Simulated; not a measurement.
```xyz
4
Lattice="2.7099 2.7099 0.0000 2.7099 -2.7099 0.0000 0.0000 0.0000 -5.4198" Properties=species:S:1:pos:R:3 pbc="T T T"
K     0.0000    0.0000   -5.2998
K     2.7099    0.0000   -2.5899
F     0.0000    0.0000   -2.7099
F     2.7099    0.0000    0.0000
```

Space group I4mm; changed on purpose from its base cell (atom 1 (K) moved by [0.0, 0.0, 0.12] Å, PAW files).

Theory: DFT, PBE, PAW with the program's default frozen-core files, scalar-relativistic.

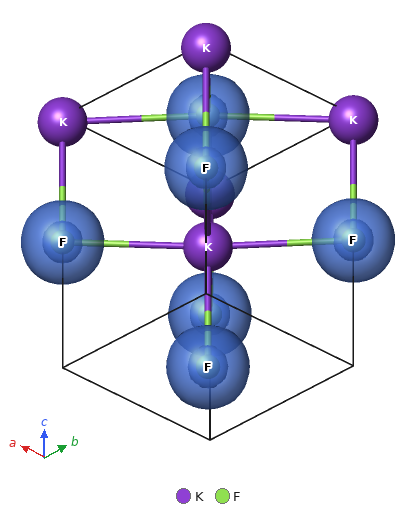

KF. Isosurface of the ELF at 0.75 (blue), seen at an oblique angle. Core shells and regions of very low density are left out. Sticks mark near contacts.

Core electrons are frozen (PAW), and the valence fields are smoothed inside the atomic spheres.

Question: Describe the localisation domains.

Answer: At this value the surface marks out two regions wrapped around F (the valence shell of each), counted in one cell of 4 atoms. Any copies at cell faces, edges or corners count once.

Values along the shortest contacts:
K–F (2.59 Å): the ELF is about 0.05 at the midpoint; a largely ionic contact. K–F (2.71 Å): the ELF is about 0.05 at the midpoint: a closed-shell, largely ionic contact.

The run behind this (2 atoms in its input) took 22 s of wall time on one thread of Arm Neoverse V1. Launch command: `dft run input.yaml --threads 1 --pin off --max-ram 2048MiB --backend cpu --events-out ev --progress --plain --runs-dir out`. The host was shared, so the time is rough. The program was a development build.
